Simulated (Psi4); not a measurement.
**Single-point calculation of CH₄OZn (part 1 of 2)**

CH₄OZn, computed with MP2/def2-TZVP, UHF (Psi4 1.11).

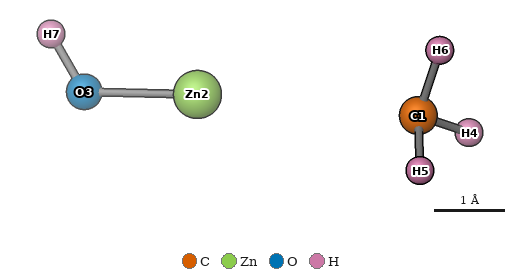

*The structure (ball-and-stick view, seen at a tilt; atoms are numbered from 1 in the order of the input). Sticks mark near contacts.*

### Input file (run.py)
```python
import psi4

psi4.set_memory('1600 MB')
psi4.set_num_threads(1)
psi4.core.set_output_file('run.log', False)

with open('ch4ozn.xyz') as f:
    atoms = ''.join(f.readlines()[2:])
m = psi4.geometry('0 1\n' + atoms + 'symmetry c1')

options = {'basis': 'def2-TZVP', 'reference': 'uhf', 'guess_mix': True, 'num_frozen_docc': 7}
psi4.set_options(options)

psi4.set_options({'reference': 'uhf', 'stability_analysis': 'follow', 'max_attempts': 5})
psi4.energy("scf")
psi4.set_options({'stability_analysis': 'none', 'guess': 'read', 'guess_mix': False})

energy_value = psi4.energy("mp2")
print(f'mp2 energy: {energy_value:.10f} Eh')
```

### File ch4ozn.xyz
```
7
CH4OZn
C     -2.230024     1.501996    -0.632026
Zn     0.573500    -0.400800     0.047300
O      2.028700    -1.399800     0.276400
H     -3.001824     0.893396    -1.107626
H     -1.980824     2.327596    -1.301826
H     -2.643024     1.920696     0.288074
H      2.330400    -1.528500     1.176300
```

Run on 1 thread of AMD EPYC (Zen 3), 32 GiB of memory available, shared host.

Launch command:
```bash
python run.py
```

### Output
```
=> Loading Basis Set <=

    Name: DEF2-TZVP
    Role: ORBITAL
    Keyword: BASIS

         ---------------------------------------------------------
                                   SCF
                              UHF Reference
                        1 Threads,   1525 MiB Core
         ---------------------------------------------------------

  ==> Geometry <==

    Molecular point group: c1
    Full point group: C1

    Geometry (in Angstrom), charge = 0, multiplicity = 1:

       Center              X                  Y                   Z               Mass
    ------------   -----------------  -----------------  -----------------  -----------------
         C           -2.615778915701     1.776572315274    -0.620646307560    12.000000000000
         ZN           0.187745084299    -0.126223684726     0.058679692440    63.929142010000
         O            1.642945084299    -1.125223684726     0.287779692440    15.994914619570
         H           -3.387578915701     1.167972315274    -1.096246307560     1.007825032230
         H           -2.366578915701     2.602172315274    -1.290446307560     1.007825032230
         H           -3.028778915701     2.195272315274     0.299453692440     1.007825032230
         H            1.944645084299    -1.253923684726     1.187679692440     1.007825032230

  Running in c1 symmetry.

  Rotational constants: A =      4.37362  B =      0.07027  C =      0.07007 [cm^-1]
  Rotational constants: A = 131117.71210  B =   2106.77735  C =   2100.71068 [MHz]
  Nuclear repulsion =  139.514329584077160

  Charge       = 0
  Multiplicity = 1
  Electrons    = 48
  Nalpha       = 24
  Nbeta        = 24

  ==> Algorithm <==

  SCF Algorithm Type is DF.
  DIIS enabled.
  MOM disabled.
  Fractional occupation disabled.
  Guess Type is SAD.
  Energy threshold   = 1.00e-06
  Density threshold  = 1.00e-06
  Integral threshold = 1.00e-12

  ==> Primary Basis <==

  Basis Set: DEF2-TZVP
    Blend: DEF2-TZVP
    Number of shells: 54
    Number of basis functions: 134
    Number of Cartesian functions: 151
    Spherical Harmonics?: true
    Max angular momentum: 3

   => Loading Basis Set <=

    Name: (DEF2-TZVP AUX)
    Role: JKFIT
    Keyword: DF_BASIS_SCF

  ==> Integral Setup <==

  DFHelper Memory: AOs need 0.063 GiB; user supplied 1.118 GiB.
  SCF_SUBTYPE=INCORE selected. In-core MEM_DF algorithm will be used.
  Using in-core AOs.

  ==> MemDFJK: Density-Fitted J/K Matrices <==

    J tasked:                   Yes
    K tasked:                   Yes
    wK tasked:                   No
    Memory [MiB]:              1144
    Algorithm:                 Core
    Schwarz Cutoff:           1E-12
    Mask sparsity (%):      14.9699
    Fitting Condition:        1E-10

   => Auxiliary Basis Set <=

  Basis Set: (DEF2-TZVP AUX)
    Blend: DEF2-UNIVERSAL-JKFIT
    Number of shells: 132
    Number of basis functions: 488
    Number of Cartesian functions: 639
    Spherical Harmonics?: true
    Max angular momentum: 6

  Minimum eigenvalue in the overlap matrix is 2.0089772130E-03.
  Reciprocal condition number of the overlap matrix is 3.3047610251E-04.
    Using symmetric orthogonalization.

  ==> Pre-Iterations <==

  SCF Guess: Superposition of Atomic Densities via on-the-fly atomic UHF (no occupation information).

   -------------------------
    Irrep   Nso     Nmo
   -------------------------
     A        134     134
   -------------------------
    Total     134     134
   -------------------------

  ==> Iterations <==

                           Total Energy        Delta E     RMS |[F,P]|

   @DF-UHF iter SAD: -1887.80143739987670   -1.88780e+03   0.00000e+00
  Mixing beta HOMO/LUMO orbitals (24,25)
   @DF-UHF iter   1: -1890.49142620946395   -2.68999e+00   2.75126e-02 ADIIS/DIIS
   @DF-UHF iter   2: -1841.02419512784218    4.94672e+01   6.11713e-02 ADIIS/DIIS
   @DF-UHF iter   3: -1776.53341822839639    6.44908e+01   1.23937e-01 ADIIS
   @DF-UHF iter   4: -1872.39602933373362   -9.58626e+01   5.24676e-02 ADIIS/DIIS
   @DF-UHF iter   5: -1878.13133070802678   -5.73530e+00   3.73170e-02 ADIIS/DIIS
   @DF-UHF iter   6: -1881.43024590516620   -3.29892e+00   2.64964e-02 ADIIS/DIIS
   @DF-UHF iter   7: -1892.19387845317078   -1.07636e+01   1.01933e-02 ADIIS/DIIS
   @DF-UHF iter   8: -1892.45153702359630   -2.57659e-01   5.78430e-03 ADIIS/DIIS
   @DF-UHF iter   9: -1892.75561708087866   -3.04080e-01   1.92420e-03 ADIIS/DIIS
   @DF-UHF iter  10: -1892.78431588361491   -2.86988e-02   3.89395e-04 ADIIS/DIIS
   @DF-UHF iter  11: -1892.78728093694235   -2.96505e-03   1.33699e-04 ADIIS/DIIS
   @DF-UHF iter  12: -1892.78763650544806   -3.55569e-04   1.07469e-04 ADIIS/DIIS
   @DF-UHF iter  13: -1892.78779322955575   -1.56724e-04   2.60347e-05 DIIS
   @DF-UHF iter  14: -1892.78780794473710   -1.47152e-05   7.76929e-06 DIIS
   @DF-UHF iter  15: -1892.78780962424025   -1.67950e-06   3.42252e-06 DIIS
   @DF-UHF iter  16: -1892.78780985654294   -2.32303e-07   8.57657e-07 DIIS
  Energy and wave function converged.

    Negative totally symmetric eigenvalue detected: -0.147185
    Wavefunction unstable!
    Lowest UHF->UHF stability eigenvalues:
       A -0.147185

    Rotating orbitals by 0.5 * pi / 2 radians along unstable eigenvector.
    Running SCF again with the rotated orbitals.
   @DF-UHF iter  17: -1892.69125983930871   -1.89269e+03   1.67254e-03 ADIIS/DIIS
   @DF-UHF iter  18: -1892.81355259690440   -1.22293e-01   7.82972e-04 ADIIS/DIIS
   @DF-UHF iter  19: -1892.83324394968690   -1.96914e-02   5.77802e-04 ADIIS/DIIS
   @DF-UHF iter  20: -1892.83671932440029   -3.47537e-03   1.46013e-04 ADIIS/DIIS
   @DF-UHF iter  21: -1892.83756163891439   -8.42315e-04   5.65477e-05 DIIS
   @DF-UHF iter  22: -1892.83768234890158   -1.20710e-04   2.97823e-05 DIIS
   @DF-UHF iter  23: -1892.83771631681566   -3.39679e-05   1.42182e-05 DIIS
   @DF-UHF iter  24: -1892.83772091201581   -4.59520e-06   5.67223e-06 DIIS
   @DF-UHF iter  25: -1892.83772179959306   -8.87577e-07   2.58574e-06 DIIS
   @DF-UHF iter  26: -1892.83772205993114   -2.60338e-07   9.34714e-07 DIIS
    Wavefunction stable under totally symmetric rotations.
    Lowest totally symmetric eigenvalue: 0.130870
    Lowest UHF->UHF stability eigenvalues:
       A 0.130870

    Stability analysis over.

  ==> Post-Iterations <==

   @Spin Contamination Metric:   8.913843853E-01
   @S^2 Expected:                0.000000000E+00
   @S^2 Observed:                8.913843853E-01
   @S   Expected:                0.000000000E+00
   @S   Observed:                0.000000000E+00

    Orbital Energies [Eh]
    ---------------------

    Alpha Occupied:

       1A   -353.328294     2A    -44.385820     3A    -38.950571
       4A    -38.950306     5A    -38.947385     6A    -20.501892
       7A    -11.223512     8A     -5.666479     9A     -3.871287
      10A     -3.870617    11A     -3.866936    12A     -1.260999
      13A     -0.875890    14A     -0.817427    15A     -0.815287
      16A     -0.815241    17A     -0.812416    18A     -0.811269
      19A     -0.601143    20A     -0.544886    21A     -0.544566
      22A     -0.480208    23A     -0.445841    24A     -0.299789

    Alpha Virtual:

      25A      0.053374    26A      0.060917    27A      0.082689
      28A      0.134463    29A      0.167811    30A      0.229088
      31A      0.234711    32A      0.235218    33A      0.275216
      34A      0.300964    35A      0.312718    36A      0.315019
      37A      0.319493    38A      0.340315    39A      0.343605
      40A      0.363589    41A      0.445190    42A      0.456415
      43A      0.461339    44A      0.565348    45A      0.621190
      46A      0.661882    47A      0.670813    48A      0.671124
      49A      0.728564    50A      0.730071    51A      0.786675
      52A      0.844103    53A      0.848363    54A      0.872445
      55A      0.951031    56A      1.092673    57A      1.149399
      58A      1.150384    59A      1.405442    60A      1.405528
      61A      1.407001    62A      1.418740    63A      1.583070
      64A      1.618044    65A      1.715971    66A      1.744682
      67A      1.781973    68A      1.782855    69A      1.799860
      70A      1.851641    71A      1.949872    72A      1.976937
      73A      2.000110    74A      2.004968    75A      2.129878
      76A      2.296869    77A      2.345739    78A      2.380653
      79A      2.381298    80A      2.404890    81A      2.430116
      82A      2.562179    83A      2.614856    84A      2.615656
      85A      2.740068    86A      2.759728    87A      2.866342
      88A      2.866969    89A      2.871800    90A      3.066343
      91A      3.077069    92A      3.112590    93A      3.238061
      94A      3.250100    95A      3.347508    96A      3.349319
      97A      3.507062    98A      3.519848    99A      3.520533
     100A      3.667863   101A      3.674255   102A      3.834531
     103A      3.835135   104A      4.130464   105A      4.250647
     106A      4.561309   107A      4.562806   108A      4.721612
     109A      5.350252   110A      5.353452   111A      5.387170
     112A      5.410428   113A      5.441469   114A      5.627957
     115A      5.654709   116A      5.712053   117A      5.786059
     118A      5.909196   119A      5.944480   120A      6.732883
     121A      6.835132   122A      6.880735   123A      6.916117
     124A      6.956011   125A      7.045743   126A      7.045752
     127A      7.050879   128A      7.054902   129A      7.112691
     130A      7.129689   131A      7.466747   132A      7.542147
     133A     23.078020   134A     44.902717

    Beta Occupied:

       1A   -353.326376     2A    -44.384903     3A    -38.951422
       4A    -38.951185     5A    -38.946636     6A    -20.497328
       7A    -11.248452     8A     -5.661960     9A     -3.870491
      10A     -3.869982    11A     -3.866770    12A     -1.247317
      13A     -0.951360    14A     -0.816007    15A     -0.814792
      16A     -0.814757    17A     -0.813759    18A     -0.808630
      19A     -0.591834    20A     -0.562546    21A     -0.562224
      22A     -0.452567    23A     -0.443263    24A     -0.429089

    Beta Virtual:

      25A      0.027307    26A      0.084853    27A      0.091036
      28A      0.132532    29A      0.174278    30A      0.226733
      31A      0.227225    32A      0.238919    33A      0.305496
      34A      0.314214    35A      0.315721    36A      0.343894
      37A      0.344104    38A      0.355525    39A      0.357716
      40A      0.363635    41A      0.408083    42A      0.459452
      43A      0.471856    44A      0.547326    45A      0.621270
      46A      0.646238    47A      0.647466    48A      0.662156
      49A      0.722026    50A      0.730900    51A      0.780579
      52A      0.812562    53A      0.829472    54A      0.864838
      55A      0.948915    56A      1.048144    57A      1.132430
      58A      1.133605    59A      1.417867    60A      1.419279
      61A      1.420971    62A      1.431539    63A      1.583885
      64A      1.627125    65A      1.701155    66A      1.742345
      67A      1.766791    68A      1.769697    69A      1.773077
      70A      1.802604    71A      1.948880    72A      1.980322
      73A      1.989313    74A      1.991703    75A      2.142667
      76A      2.292017    77A      2.336703    78A      2.368533
      79A      2.369147    80A      2.409957    81A      2.430645
      82A      2.565626    83A      2.613474    84A      2.614186
      85A      2.749686    86A      2.768455    87A      2.851424
      88A      2.851957    89A      2.884625    90A      3.043740
      91A      3.077231    92A      3.114388    93A      3.205651
      94A      3.241508    95A      3.303098    96A      3.305445
      97A      3.491810    98A      3.492531    99A      3.520736
     100A      3.640144   101A      3.657157   102A      3.806649
     103A      3.807287   104A      4.136274   105A      4.256199
     106A      4.547986   107A      4.549515   108A      4.708393
     109A      5.352412   110A      5.355698   111A      5.389464
     112A      5.413434   113A      5.444599   114A      5.630810
     115A      5.657919   116A      5.716707   117A      5.790846
     118A      5.909949   119A      5.948573   120A      6.735916
     121A      6.842357   122A      6.887070   123A      6.918271
     124A      6.960319   125A      7.045116   126A      7.045126
     127A      7.049941   128A      7.053989   129A      7.114143
     130A      7.130879   131A      7.470550   132A      7.546132
     133A     23.059052   134A     44.905545

    Final Occupation by Irrep:
              A
    DOCC [    24 ]
    SOCC [     0 ]
    NA   [    24 ]
    NB   [    24 ]

  @DF-UHF Final Energy: -1892.83772205993114

   => Energetics <=

    Nuclear Repulsion Energy =            139.5143295840771600
    One-Electron Energy =               -2919.1323727963817873
    Two-Electron Energy =                 886.7803211523737446
    Total Energy =                      -1892.8377220599309112

  UHF NO Occupations:
  HONO-2 :   22  A 1.9989016
  HONO-1 :   23  A 1.9982264
  HONO-0 :   24  A 1.3462951
  LUNO+0 :   25  A 0.6537049
  LUNO+1 :   26  A 0.0017736
  LUNO+2 :   27  A 0.0010984
  LUNO+3 :   28  A 0.0009547

Computation Completed

Properties will be evaluated at   0.000000,   0.000000,   0.000000 [a0]

Properties computed using the SCF density matrix

 Multipole Moments:

 ------------------------------------------------------------------------------------
     Multipole            Electronic (a.u.)      Nuclear  (a.u.)        Total (a.u.)
 ------------------------------------------------------------------------------------

 L = 1.  Multiply by 2.5417464519 to convert [e a0] to [Debye]
 Dipole X            :          6.3345881           -7.0997992           -0.7652112
 Dipole Y            :         -4.3086430            4.8800800            0.5714370
 Dipole Z            :          1.4395782           -1.0597750            0.3798032
 Magnitude           :                                                    1.0277835

 ------------------------------------------------------------------------------------

	total time  =          9 seconds =       0.15 minutes

    SCF Algorithm Type (re)set to DF.

   => Loading Basis Set <=
```

Timing: the Psi4 run behind this (7 atoms in its input) took 12 s (wall time) on one thread of AMD EPYC 7R43 (Zen 3). The machine was shared, so the time is rough.
